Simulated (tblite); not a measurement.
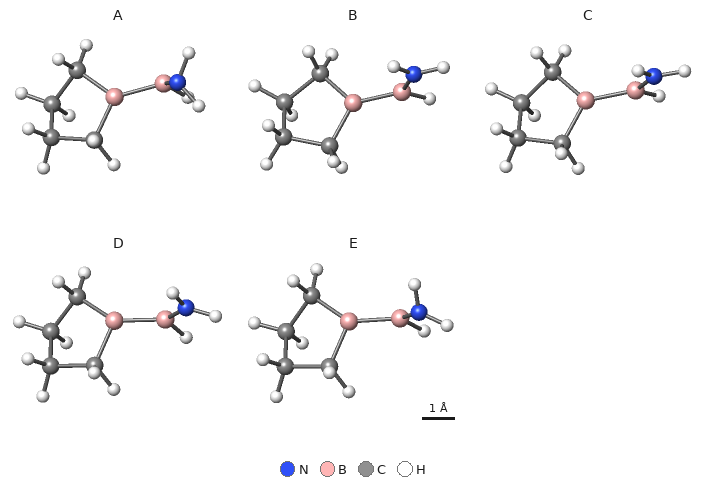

5 geometries from one relaxation of C$_{4}$H$_{11}$B$_{2}$N, in shuffled order. A ball-and-stick model, seen at a tilt.

The calculation used tblite, GFN2-xTB geometry optimisation, gas phase. 

### Put them in the order of the run, from the start to the converged end.

A, E, D, C, B. They are steps 0, 10, 19, 44, 96, at +161.4 kJ/mol, +66.5 kJ/mol, +17.6 kJ/mol, +3.28 kJ/mol relative to the last. The atom that moves furthest after the best rigid fit is an H atom (1.28 Å). By element the largest moves are H 1.28 Å, B 0.34 Å, C 0.30 Å, N 0.28 Å. Some distances before and after: B–N 1.548 → 1.388 Å, H–N 1.048 → 1.007 Å, C–H 1.122 → 1.091 Å, C–C 1.509 → 1.536 Å. Among the angles between lasting bonds that change: B–N–H 110.8° → 124.2°, B–N–H 111.6° → 123.8°, B–C–H 106.3° → 116.8°. Among other motions, torsion angles change about B–C by about 25°, B–C by about 20°. The energy falls by 161.4 kJ/mol in 96 geometry steps.

Timing: the GFN2-xTB geometry optimisation behind this (18 atoms in its input) took 0.94 s on one thread of Arm Neoverse N1, with a peak memory of 0.18 GiB. The host was shared, so the time is rough.
